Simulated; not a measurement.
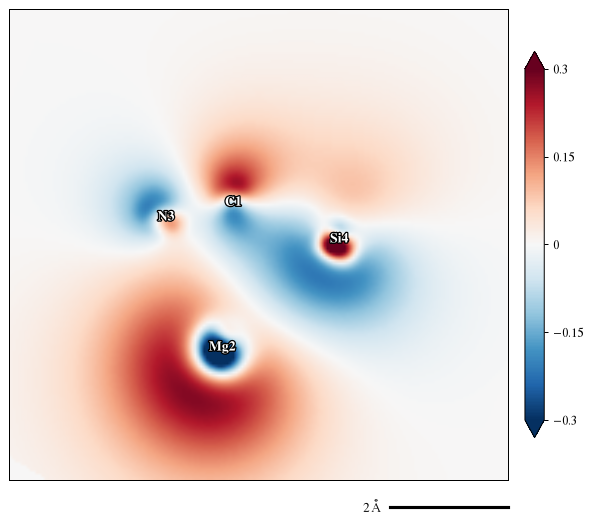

The picture shows: CH2MgNSi (doublet). One frontier orbital on the plane of atoms Mg2, C1 and Si4 (values in Å⁻³ᐟ²; the overall sign is arbitrary).

Geometry: B3LYP-D3(BJ)/6-311G**.

The calculation used isolated molecule in a Gaussian basis; Kohn-Sham density functional theory, functional PBE0.

Input file:

```
crystal:
  periodic: [false, false, false]
  atoms:
    - {symbol: C, position_ang: [-1.573989, -1.164647, -1.140117]}
    - {symbol: Mg, position_ang: [-0.788457, -3.087911, 0.167718]}
    - {symbol: "N", position_ang: [-2.493246, -1.882205, -1.021887]}
    - {symbol: Si, position_ang: [0.262092, -0.795483, -0.784644]}
    - {symbol: H, position_ang: [0.835789, -0.579119, -2.144068]}
    - {symbol: H, position_ang: [0.220315, 0.541868, -0.126073]}
basis:
  gaussian: {orbitals: def2-TZVPD}
magnetization: {spin_polarized: true, initial_magnetization: 1}
hamiltonian: {xc: {name: PBE0}}
output: {forces: true, orbitals: {seedname: orbitals}}
```

Launched as:

```sh
dft run input.yaml --threads 2 --pin off --max-ram 4350MiB --events-out events.jsonl --progress --plain --runs-dir runs
```

Q: Which orbital is it: HOMO (α) or LUMO (α)?

A: The HOMO (α), at −5.31 eV. Its weight (Hirshfeld) is mainly on Mg2 (about 75 %) and Si4 (about 15 %).

Timing: the run behind this (6 atoms in its input) took 6.9 s of wall time on 2 threads of Intel Xeon at 2.7 GHz. The host was shared, so the time is rough. The program was a development build.
